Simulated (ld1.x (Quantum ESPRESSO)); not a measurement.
**Run report: K, pseudopotential generation**

Potassium (K, Z = 19), core [Ar], reference valence 3d1 4s0 4p0, valence charge 1. Computed at this level: PAW potential, PBE, scalar-relativistic, made with ld1.x (Quantum ESPRESSO) 7.5.

### Input file
```
 &input
   title='K', zed=19., rel=1, dft='PBE', iswitch=3,
   config='[Ar] 3d1 4s0 4p0',
   nld=3, rlderiv=5.15, eminld=-2.0, emaxld=5.0, deld=0.02
 /
 &inputp
   pseudotype=3, lpaw=.true., tm=.true., lloc=-2, rcloc=4.60,
   nlcc=.true., new_core_ps=.true., rcore=3.00,
   which_augfun='PSQ', rmatch_augfun=3.40,
   file_pseudopw='K.UPF', file_wfcaegen='ae.wfc', file_wfcncgen='nc.wfc', file_beta='beta', file_chi='chi', file_wfcusgen='us.wfc'
 /
6
4S  1  0   0.00   0.00  3.60  3.80  0.0
4S  1  0   0.00   3.90  3.60  3.80  0.0
4P  2  1   0.00   0.00  4.10  4.45  0.0
4P  2  1   0.00   0.50  4.10  4.45  0.0
3D  3  2   1.00   0.00  4.40  4.75  0.0
3D  3  2   0.00   0.34  4.40  4.75  0.0
 &test
   configts(1)='3d1 4s0 4p0'
 /
```

### Input of the test run
```
 &input
   title='K', zed=19., rel=1, dft='PBE', iswitch=2,
   config='[Ar] 3d1 4s0 4p0'
 /
 &test
   file_pseudo='K.UPF', nconf=5,
   configts(1)='3d1 4s0 4p0',
   configts(2)='3d0 4s1 4p0',
   configts(3)='3d0 4s0.5 4p0',
   configts(4)='3d0 4s0 4p1',
   configts(5)='3d0.5 4s0.5 4p0'
 /
```

Run as:
```bash
ld1.x < K.in > K.out
```

### Output
```
     Program LD1 v.7.5
     --------------------------- All-electron run ----------------------------

     K
     scalar relativistic calculation

     atomic number is 19.00
     dft =PBE   lsd =0 sic =0 latt =0  beta=0.20 tr2=1.0E-14
     Exchange-correlation= PBE
                           (   1   4   3   4   0   0   0)
     mesh =1165 r(mesh) = 100.03909 a.u. xmin = -7.00 dx = 0.01250
     1 Ry =  13.60569312 eV, c = 137.03599908

     n l     nl                  e(Ry)          e(Ha)          e(eV)
     1 0     1S 1( 2.00)      -259.0004      -129.5002     -3523.8794
     2 0     2S 1( 2.00)       -26.0868       -13.0434      -354.9292
     2 1     2P 1( 6.00)       -20.7010       -10.3505      -281.6520
     3 0     3S 1( 2.00)        -2.7065        -1.3533       -36.8242
     3 1     3P 1( 6.00)        -1.4920        -0.7460       -20.3004
     3 2     3D 1( 1.00)        -0.0461        -0.0230        -0.6270
     4 0     4S 1( 0.00)        -0.2276        -0.1138        -3.0964
     4 1     4P 1( 0.00)        -0.1095        -0.0548        -1.4900

     final scf error:  9.3E-15 reached in  36 iterations

     Etot =   -1203.994835 Ry,    -601.997417 Ha,  -16381.184246 eV

     Ekin =    1211.215064 Ry,     605.607532 Ha,   16479.420460 eV
     Encl =   -2863.331936 Ry,   -1431.665968 Ha,  -38957.615633 eV
     Eh   =     514.782877 Ry,     257.391438 Ha,    7003.977844 eV
     Exc  =     -66.660839 Ry,     -33.330419 Ha,    -906.966917 eV

     normalization and overlap integrals

     s(1S/1S) =  1.000000  <r> =   0.0810  <r2> =    0.0088  r(max) =   0.0533
     s(2S/2S) =  1.000000  <r> =   0.3876  <r2> =    0.1781  r(max) =   0.3184
     s(2P/2P) =  1.000000  <r> =   0.3505  <r2> =    0.1524  r(max) =   0.2640
     s(3S/3S) =  1.000000  <r> =   1.2691  <r2> =    1.8656  r(max) =   1.0839
     s(3P/3P) =  1.000000  <r> =   1.4341  <r2> =    2.4451  r(max) =   1.1538
     s(3D/3D) =  1.000000  <r> =   8.1420  <r2> =   84.6943  r(max) =   7.7142
     s(4S/4S) =  1.000000  <r> =   4.8428  <r2> =   27.3895  r(max) =   3.8308
     s(4P/4P) =  1.000000  <r> =   7.1827  <r2> =   59.7676  r(max) =   6.0078

     ------------------------ End of All-electron run ------------------------

     --------------------- Generating PAW atomic setup --------------------

      Generating local potential from pseudized AE potential:
      Matching radius rcloc =   4.6000
      Enforcing V''(0)=0 (lloc=-2)

      Local pseudo, rcloc= 4.621 Estimated cut-off energy=     2.14 Ry

      Computing core charge for nlcc:

       r > 3.02 : true rho core
      Core charge pseudized with two Bessel functions
      Integrated core pseudo-charge :   3.20
      Wfc-us  4S rcutus= 3.783  Estimated cut-off energy=     8.61 Ry
      Wfc-us  4S rcutus= 3.783  Estimated cut-off energy=     4.76 Ry
      Wfc-us  4P rcutus= 4.395  Estimated cut-off energy=     3.73 Ry
      Wfc-us  4P rcutus= 4.395  Estimated cut-off energy=     5.05 Ry
      Wfc-us  3D rcutus= 4.738  Estimated cut-off energy=     4.88 Ry
      Wfc-us  3D rcutus= 4.738  Estimated cut-off energy=     9.65 Ry

     Required augmentation: PSQ   radius:    3.400000

     Q pseudized with Bessel functions
     Expected ecutrho=      35.9559 due to l1=  2   l2=  2

     Estimated PAW energy =  -66.591014 Ryd

     The PAW screened D coefficients
     0.16832    -0.88863     0.00000     0.00000     0.00000     0.00000
    -0.88863     4.17282     0.00000     0.00000     0.00000     0.00000
     0.00000     0.00000     0.09855     0.16464     0.00000     0.00000
     0.00000     0.00000     0.16464     0.28885     0.00000     0.00000
     0.00000     0.00000     0.00000     0.00000     0.01438     0.05353
     0.00000     0.00000     0.00000     0.00000     0.05353    -0.26917

     The PAW descreened D coefficients (US)
    -1.56396     3.52803     0.00000     0.00000     0.00000     0.00000
     3.52803    -5.31430     0.00000     0.00000     0.00000     0.00000
     0.00000     0.00000     0.08808     0.13312     0.00000     0.00000
     0.00000     0.00000     0.13312     0.21249     0.00000     0.00000
     0.00000     0.00000     0.00000     0.00000     0.21341     0.17730
     0.00000     0.00000     0.00000     0.00000     0.17730    -0.58221

     ------------------- End of pseudopotential generation -------------------

     --------------------------- All-electron run ----------------------------

     K
     scalar relativistic calculation

     atomic number is 19.00
     dft = SLA  PW   PBX  PBC   lsd =0 sic =0 latt =0  beta=0.20 tr2=1.0E-14
     Exchange-correlation=  SLA  PW   PBX  PBC
                           (   1   4   3   4   0   0   0)
     mesh =1165 r(mesh) = 100.03909 a.u. xmin = -7.00 dx = 0.01250
     1 Ry =  13.60569312 eV, c = 137.03599908

     n l     nl                  e(Ry)          e(Ha)          e(eV)
     1 0     1S 1( 2.00)      -259.0004      -129.5002     -3523.8794
     2 0     2S 1( 2.00)       -26.0868       -13.0434      -354.9292
     2 1     2P 1( 6.00)       -20.7010       -10.3505      -281.6520
     3 0     3S 1( 2.00)        -2.7065        -1.3533       -36.8242
     3 1     3P 1( 6.00)        -1.4920        -0.7460       -20.3004
     3 2     3D 1( 1.00)        -0.0461        -0.0230        -0.6270
     4 0     4S 1( 0.00)        -0.2276        -0.1138        -3.0964
     4 1     4P 1( 0.00)        -0.1095        -0.0548        -1.4900

     final scf error:  9.3E-15 reached in  36 iterations

     Etot =   -1203.994835 Ry,    -601.997417 Ha,  -16381.184246 eV

     Ekin =    1211.215064 Ry,     605.607532 Ha,   16479.420460 eV
     Encl =   -2863.331936 Ry,   -1431.665968 Ha,  -38957.615633 eV
     Eh   =     514.782877 Ry,     257.391438 Ha,    7003.977844 eV
     Exc  =     -66.660839 Ry,     -33.330419 Ha,    -906.966917 eV

     normalization and overlap integrals

     s(1S/1S) =  1.000000  <r> =   0.0810  <r2> =    0.0088  r(max) =   0.0533
     s(2S/2S) =  1.000000  <r> =   0.3876  <r2> =    0.1781  r(max) =   0.3184
     s(2P/2P) =  1.000000  <r> =   0.3505  <r2> =    0.1524  r(max) =   0.2640
     s(3S/3S) =  1.000000  <r> =   1.2691  <r2> =    1.8656  r(max) =   1.0839
     s(3P/3P) =  1.000000  <r> =   1.4341  <r2> =    2.4451  r(max) =   1.1538
     s(3D/3D) =  1.000000  <r> =   8.1420  <r2> =   84.6943  r(max) =   7.7142
     s(4S/4S) =  1.000000  <r> =   4.8428  <r2> =   27.3895  r(max) =   3.8308
     s(4P/4P) =  1.000000  <r> =   7.1827  <r2> =   59.7676  r(max) =   6.0078

     ------------------------ End of All-electron run ------------------------

     Computing logarithmic derivative in   5.13886

       Warning: n=1, l=0 expected 0 nodes, found 1
       Setting wfc to zero for this iteration
       (This warning will only be printed once per wavefunction)

       Zero norm: self consistency problem; state:  2 (l=  0, j=0.0)
     Computing logarithmic derivative in   5.13886
     Computing the partial wave expansion
     R is outside the sphere for l=    0 j= 0.00
     R is outside the sphere for l=    0 j= 0.00
     R is outside the sphere for l=    1 j= 0.00
     R is outside the sphere for l=    1 j= 0.00
     R is outside the sphere for l=    2 j= 0.00
     R is outside the sphere for l=    2 j= 0.00

     ---------------------- Testing the pseudopotential ----------------------

     K
     scalar relativistic calculation

     atomic number is 19.00   valence charge is  1.00
     dft = SLA  PW   PBX  PBC   lsd =0 sic =0 latt =0  beta=0.20 tr2=1.0E-14
     mesh =1165 r(mesh) = 100.03909 xmin = -7.00 dx = 0.01250

     n l     nl             e AE (Ry)        e PS (Ry)    De AE-PS (Ry)
     3 2     3D   1( 1.00)       -0.04608       -0.04608       -0.00000
     1 0     4S   1( 0.00)       -0.22758       -0.22758        0.00000
     2 1     4P   1( 0.00)       -0.10951       -0.10951       -0.00000

     eps = 3.4E-15  iter =  1

     Etot =   -1203.994835 Ry,    -601.997417 Ha,  -16381.184246 eV
     Etotps =   -66.591014 Ry,     -33.295507 Ha,    -906.016902 eV

     Ekin =       0.519136 Ry,       0.259568 Ha,       7.063206 eV
     Encl =      -0.562536 Ry,      -0.281268 Ha,      -7.653692 eV
     Ehrt =       0.113225 Ry,       0.056612 Ha,       1.540501 eV
     Ecxc =     -66.660839 Ry,     -33.330419 Ha,    -906.966917 eV
     (Ecc =      -2.071577 Ry,      -1.035788 Ha,     -28.185235 eV)

     ---------------------- End of pseudopotential test ----------------------
```

### Output of the test run (extracts)
```
     ---------------------- Testing the pseudopotential ----------------------

     K
     scalar relativistic calculation

     atomic number is 19.00   valence charge is  1.00
     dft =SLA  PW   PBX  PBC   lsd =0 sic =0 latt =0  beta=0.20 tr2=1.0E-14
     mesh =1165 r(mesh) = 100.03909 xmin = -7.00 dx = 0.01250

     n l     nl             e AE (Ry)        e PS (Ry)    De AE-PS (Ry)
     3 2     3D   1( 1.00)       -0.04608       -0.04608       -0.00000
     1 0     4S   1( 0.00)       -0.22758       -0.22758        0.00000
     2 1     4P   1( 0.00)       -0.10951       -0.10951       -0.00000

     eps = 2.5E-15  iter =  1

     Etot =   -1203.994835 Ry,    -601.997418 Ha,  -16381.184247 eV
     Etotps =   -66.591014 Ry,     -33.295507 Ha,    -906.016902 eV

     Ekin =       0.519136 Ry,       0.259568 Ha,       7.063207 eV
     Encl =      -0.562536 Ry,      -0.281268 Ha,      -7.653693 eV
     Ehrt =       0.113225 Ry,       0.056612 Ha,       1.540501 eV
     Ecxc =     -66.660839 Ry,     -33.330419 Ha,    -906.966917 eV
     (Ecc =      -2.071577 Ry,      -1.035788 Ha,     -28.185235 eV)

     ---------------------- End of pseudopotential test ----------------------
```

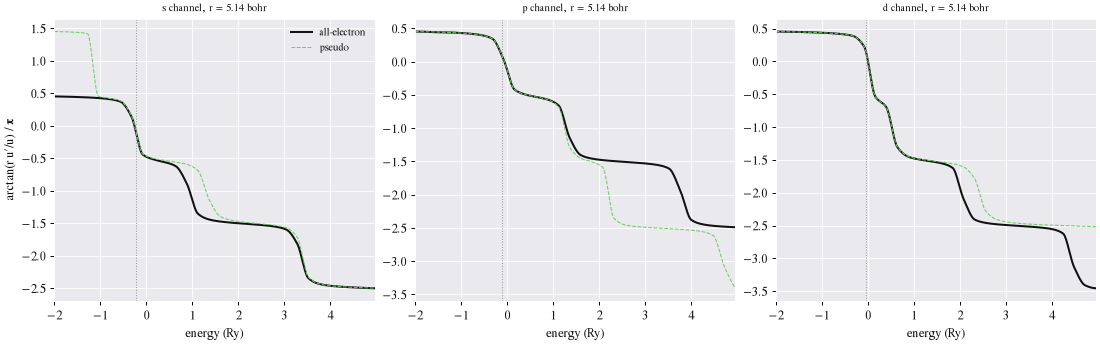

*Unwrapped phase arctan(r u′/u) in units of π against energy, all-electron (solid) and pseudo (dashed); the pseudo phase is matched to the all-electron one at the reference energy. Here u = r R(r). A near-vertical step is a level narrower than the spacing of the points behind the curves. The dotted line marks the reference energy of the channel.*

- Ghost states: Going away from the reference energies, the phases part by more than π/2 in: s at about 1.0 Ry (above its reference energy, pseudo phase higher); s at about -1.2 Ry (below its reference energy, pseudo phase higher, at the flagged ghost); p at about 2.2 Ry (above its reference energy, pseudo phase lower); d at about 2.1 Ry (above its reference energy, pseudo phase higher). Such a step is either a state that only one of the two atoms has or an ordinary level shifted in energy. The separate test gives: ghost state below the valence levels: s at -15.4 eV.
- Range over which the phases agree within 0.05 rad: s: between about -0.9 and 0.2 Ry; p: up to about 1.1 Ry; d: up to about 1.5 Ry.
- First channel to depart above its reference energy: the s channel: its phase error passes 0.05 rad 0.4 Ry above its reference energy, against 1.2 Ry for p.

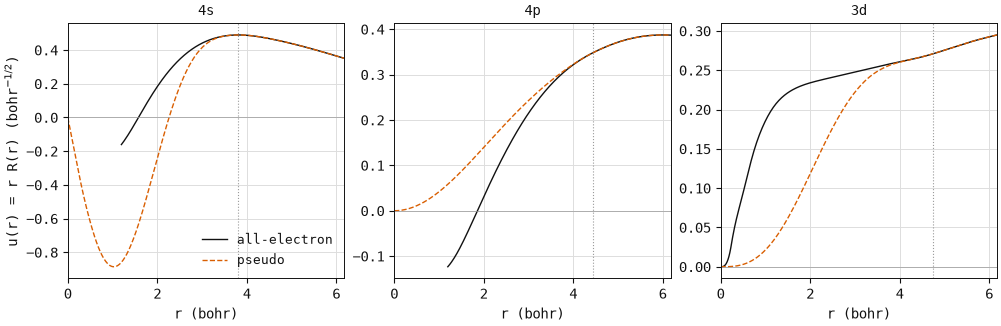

*Pseudo-waves (dashed) against the all-electron radial functions (solid). Dotted lines mark the matching radii. The innermost oscillations of some all-electron curves aren't drawn.*

Pseudo-waves: 4s has a node at about 2.3 bohr; 4p has no node; 3d has no node. The node in 4s is a flaw: the lowest valence state of a channel should be nodeless.

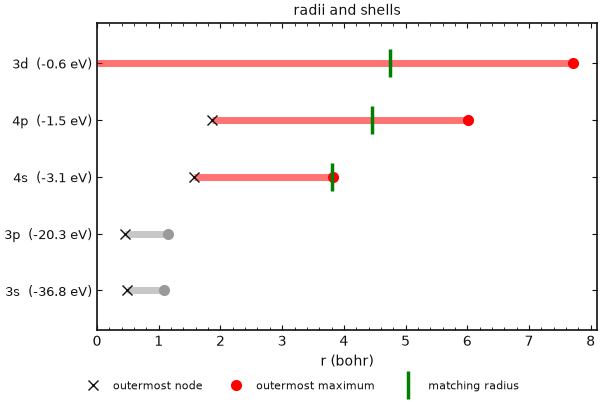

*Outer shells of the all-electron reference atom: each bar runs from the outermost node (or the nucleus) to the outermost maximum of u(r); the tick is the radius chosen for the pseudo-wave. Shells without a tick have no pseudo-wave of their own. Levels, nodes and maxima are from ld1.x, scalar-relativistic.*

- Radii against the shells: 4s: 3.80 bohr, between node and maximum; 4p: 4.45 bohr, between node and maximum; 3d: 4.75 bohr, inside the maximum.

### Key numbers

- outcome: generated, with a ghost state; ld1.x warns of wrong node counts
- cutoffs needed: 6 Ry or less and 6 Ry or less (the cutoffs, on a coarse ladder, from which the occupation-weighted sum of valence levels, in a spherical-Bessel basis at the reference potential, stays within 10 and 1 mRy of its value at 400 Ry); ghost states and empty shells don't enter this sum
- ghost test: ghost state below the valence levels: s at -15.4 eV (spherical-Bessel basis up to 400 Ry, 20 bohr box)
- configuration tests: test run stopped at test 1 of 4 (negative rho)
- lowest eigenvalue of the overlap operator S in a Bessel basis (separate test): 0.0072 (s channel)
- density cutoff estimated by the generator: 36 Ry
- range over which the phases arctan(r u′/u) at the test radius agree within 0.05 rad (a looser test near the poles than one of phase shifts): s: between about -0.9 and 0.2 Ry; p: up to about 1.1 Ry; d: up to about 1.5 Ry
- hardware: 1 CPU thread, shared host
- wall time: 0.79 s

### Remarks

The potential has a bound ghost state, so it can't be used as it stands. ld1.x warns that it found 1 node in place of 0 for 4s. It picks states by counting nodes, so it can end on another state than the one meant. The reference test prints no difference at all for 4s, which can mean that ld1.x kept the all-electron value without solving for the state; the Bessel test puts 4s at −0.2273 Ry against −0.2276 Ry. The overlap operator is close to singular, which makes the set fragile in plane-wave runs.
